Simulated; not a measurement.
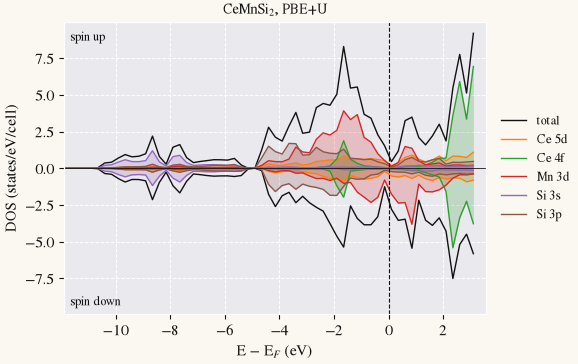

Density of states. Energies are counted from the Fermi level. The partial curves are projected on Löwdin-orthogonalised atomic shells. Spin-down states are drawn negative.

System: CeMnSi₂, space group P1 (No. 1), 8 atoms in the cell, a distorted cell.

```cif
data_structure
_symmetry_space_group_name_H-M 'P 1'
_symmetry_Int_Tables_number 1
_cell_length_a 4.0631
_cell_length_b 8.9937
_cell_length_c 4.0514
_cell_angle_alpha 90.303
_cell_angle_beta 89.976
_cell_angle_gamma 76.359
_cell_volume 143.87
loop_
_atom_site_label
_atom_site_type_symbol
_atom_site_fract_x
_atom_site_fract_y
_atom_site_fract_z
_atom_site_occupancy
Si1 Si 0.46623 0.07367 0.77336 1
Si2 Si 0.55489 0.92847 0.26569 1
Ce1 Ce 0.10898 0.79160 0.75313 1
Ce2 Ce 0.89293 0.19467 0.24712 1
Si3 Si 0.32063 0.35579 0.72786 1
Si4 Si 0.72861 0.63432 0.28353 1
Mn1 Mn 0.76381 0.51277 0.73136 1
Mn2 Mn 0.22588 0.50916 0.22858 1
```

Method: DFT with PBE, PAW plane waves, U = 5.22 eV, J = 0.89 eV on Ce f, spin-polarised, 5×2×5 k mesh, 420 eV cutoff, Methfessel-Paxton smearing of 0.025 eV.

> Metal or insulator, and how many states lie at the Fermi level?

It is a metal. The density of states at the Fermi level is about 3 per eV and cell (mean within 0.25 eV), or 0.38 per atom.

> Where is the centre of the Mn 3d band?

Over the range shown, the centre of the Mn 3d weight lies 0.9 eV below the Fermi level, and about 60 % of the shell is filled.

> What carries the states at the Fermi level?

By projected weight, the states within 0.3 eV of the Fermi level are Mn 3d (55 %), Ce 5d (25 %) and Si 3p (15 %).

> How spin-polarised are the states at the Fermi level?

At the Fermi level spin up gives about 0.99 and spin down about 2 states per eV, a polarisation (up − down)/(up + down) of about −0.3.

The run may have settled in a state above the lowest, so this need not be the ground state. Some starting moments didn't survive the run.

The run behind this (8 atoms in its input) needed 4.3 min on one thread (processor not recorded). The program was a development build.
